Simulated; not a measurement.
# PbO: crystal structure

PbO (space group P6₃cm, No. 185); a = 7.189 Å and c = 5.570 Å. The picture shows the structure after relaxing cell and atoms with PBEsol.

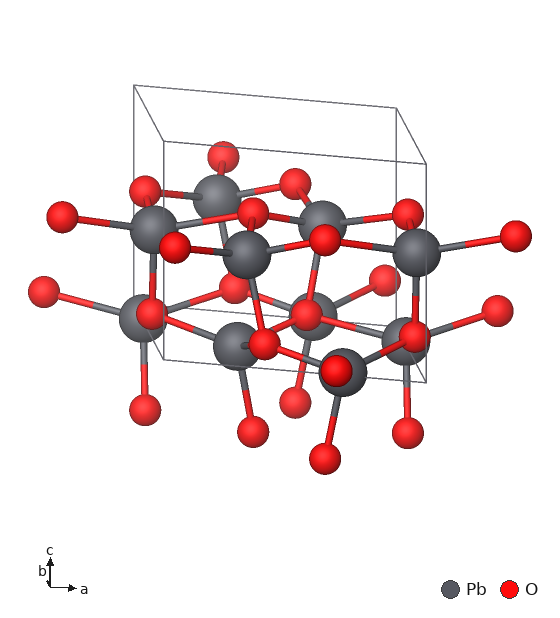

Thin lines mark the conventional cell. Atoms beyond the cell are drawn where they complete the neighbours of those inside.

Around each Pb lie four O, two at 2.21–2.29 Å and two at 2.62 Å. Each O is bound to four Pb. The bonds link all atoms into one three-dimensional net.

The conventional cell holds 6 formula units in 249.3 Å³, which makes a density of 8.92 g/cm³. The structure was constructed for the calculation and doesn't come from an experiment.

Cost of the run (cell relaxation, PBEsol, PbO, 12 atoms, k-mesh 4×6×6, cutoff 420 eV): 1.9 min of wall time on 4 threads of Arm Neoverse V1, shared host.
